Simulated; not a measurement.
## Electronic structure of BH7OSi in real space

```xyz
10

B    -0.8266    0.4876   -1.0540
H    -0.0794    1.1136   -1.7668
H    -0.7409   -0.7184   -1.2009
H    -1.9544    0.8976   -0.9738
H     0.1550    1.5163    0.6568
O    -0.1904    0.6410    0.4649
Si    0.7273   -0.7329    0.8618
H     1.4310   -0.3462    2.1123
H    -0.2261   -1.8288    1.1036
H     1.7047   -1.0298   -0.2039
```

The reactant side of a reaction path; geometry: PBE0-D4/def2-TZVP.

The calculation used an electronic-structure code, RKS PBE0-D4/def2-TZVPP.

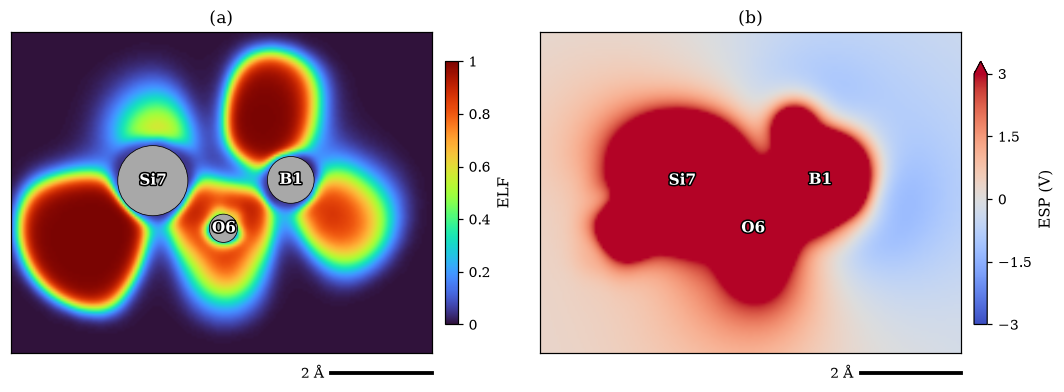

Figure 1. (a) electron localisation function; (b) molecular electrostatic potential on the plane of atoms B1, O6 and Si7. Grey discs cover the atomic cores in the ELF map.

Q: Read the bonding off the picture.

A: The section cuts through B, O and Si sites.
B–O (1.65 Å): the ELF peaks at about 0.90 between the atoms, as expected for a polar covalent bond.
Si–O (1.70 Å): the ELF peaks at about 0.90 between the atoms: a shared but strongly polarised pair.
In this plane, outside the dense part of the molecule, the potential is most negative (−1.2 V) near H4, which lies off the plane.

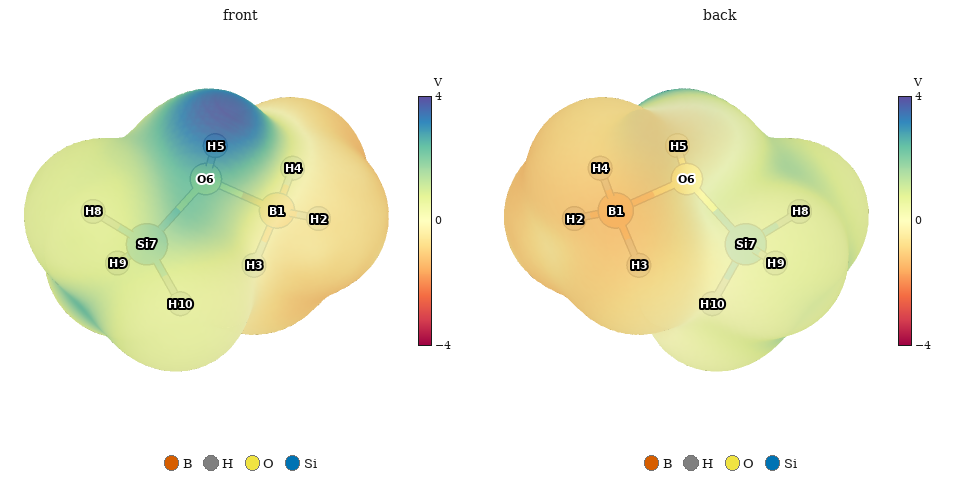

Figure 2. The molecular electrostatic potential painted on the density surface at 0.002 e/bohr³, seen from the front and from behind; the colour scale runs from red (negative) to blue (positive).

Q: Describe the electrostatic potential map.

A: The most negative region (about −1.2 V) lies over H4, the most positive (about +3.7 V) over H5.

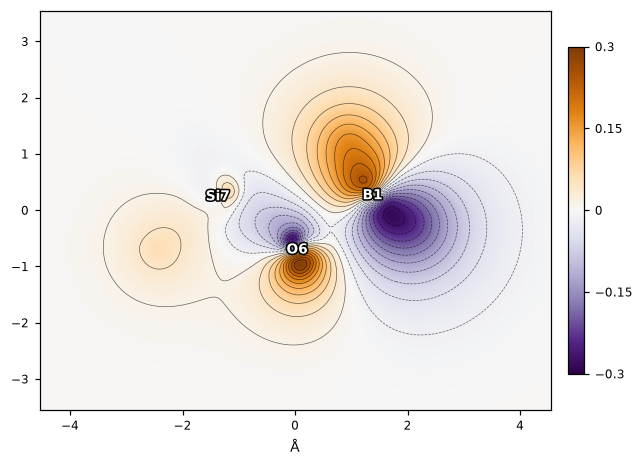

Figure 3. The HOMO on the plane of atoms B1, O6 and Si7 (values in Å⁻³ᐟ²; the overall sign is arbitrary).

Q: Describe this orbital and give its energy.

A: It lies mainly on B1 (about 35 %), H4 (about 30 %), H2 (about 20 %) and O6 (about 10 %). Its energy is −8.09 eV.

Run time: the PBE0-D4/def2-TZVPP run behind this (10 atoms in its input) took 2.6 s (wall time) on 2 threads of Arm Neoverse V2. Command: `dft run in.yaml --threads 2 --pin off --events-out ev --progress --plain --max-ram 4352MiB`. The host was shared, and the program was a development build.
